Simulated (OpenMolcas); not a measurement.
**ROMP2/STO-3G run of BN (boron nitride)**

Aim: the energy of BN (boron nitride). 

Program for the calculation: OpenMolcas 26.06.

## (1) The system as given

BN has 2 atoms, charge 0, and is taken as a triplet. As SMILES, `B#N`. The B1–N2 distance was set to 3.289 Å, away from the relaxed value.

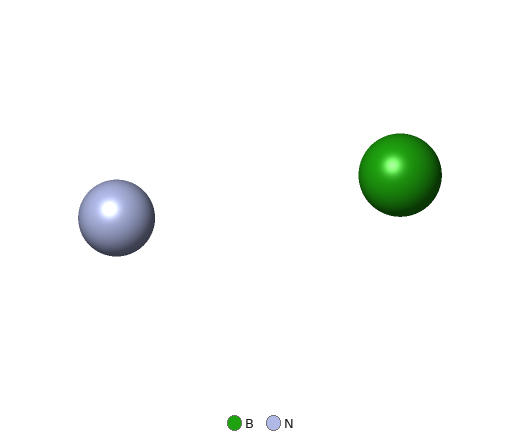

The structure, seen from a chosen angle (boron green, nitrogen light blue).

## (2) The energy at ROMP2/STO-3G

Contents of coord.xyz:

```xyz
2

B      0.000000     0.000000    -1.996750
N      0.000000     0.000000     1.291950
```

Contents of test.input:

```
* BN ROMP2
&GATEWAY
BASLIB
$CurrDir
COORD
coord.xyz
BASIS
STO-3G
GROUP
NoSym
&SEWARD
&SCF
UHF
SPIN
3
THRESHOLDS
1e-10 1e-07 1e-07 1e-05
PRORBITALS
1 1
&RASSCF
FILEORB
$Project.UnaOrb
SPIN
3
NACTEL
2 0 0
INACTIVE
5
RAS2
2
OUTORBITALS
Canonical
ORBLISTING
Nothing
&CASPT2
IPEA
0.0
FROZEN
2
```

The basis set STO-3G is read from a file made from the Basis Set Exchange's data (not shown).

On the command line:

```bash
$ export MOLCAS_MEM=1860
$ pymolcas test.input > test.log
```

What it wrote:

```text
--- Start Module: gateway ---
[...]
--- Stop Module: gateway /rc=_RC_ALL_IS_WELL_ ---
[...]
      Basis functions           10
[...]
       Convergence after  15 Iterations
[...]
::    Total SCF energy                                -77.8682545808
[...]
      Total spin, S                                     1.3010791332
[...]
--- Start Module: rasscf ---
[...]
      Number of active orbitals                  2
[...]
      Spin quantum number                      1.0
[...]
      Active orbitals                            2
[...]
      Number of CSFs                             1
[...]
      Number of root(s) required                 1
[...]
      Convergence after 10 iterations
[...]
      printout of CI-coefficients larger than  0.05 for root  1
      energy=     -77.632591
      conf/sym  11     Coeff  Weight
             1  uu   1.00000 1.00000
      Natural orbitals and occupation numbers for root  1
      sym 1:   1.000000   1.000000
      ************************************************************************************************************************
      *                                                    Final results                                                     *
[...]
::    RASSCF root number  1 Total energy:    -77.63259114
[...]
      Total electronic charge=   12.000000
      Total            charge=   -0.000000
[...]
      Dipole Moment (debye):
      Origin of the operator (angstrom)=    0.0000    0.0000   -0.1556
                   X=  5.5400E-16               Y= -5.6485E-16               Z= -3.8759E+00           Total=  3.8759E+00
      Quadrupole Moment (debye*angstrom):
[...]
--- Stop Module: rasscf /rc=_RC_ALL_IS_WELL_ ---
--- Start Module: caspt2 ---
[...]
 ###    WARNING: User changed nr of frozen orbitals.                         ###
 ###############################################################################
[...]
      E2 (Variational):          -0.1602266648
      Total energy:             -77.7928178046
[...]
      Reference weight:           0.73964
[...]
::    CASPT2 Root  1     Total energy:    -77.79281780
[...]
--- Stop Module: caspt2 /rc=_RC_ALL_IS_WELL_ ---
[...]
```

Wall time 2.6 s (1 thread of Arm Neoverse V1, shared host); peak memory 0.37 GiB.

## (3) Summary of results

Level: ROMP2/STO-3G, 2 core orbitals frozen.

| quantity | value |
| --- | --- |
| total energy | -77.79282 Eh |

What this shows: The run may have ended on a state above the lowest.
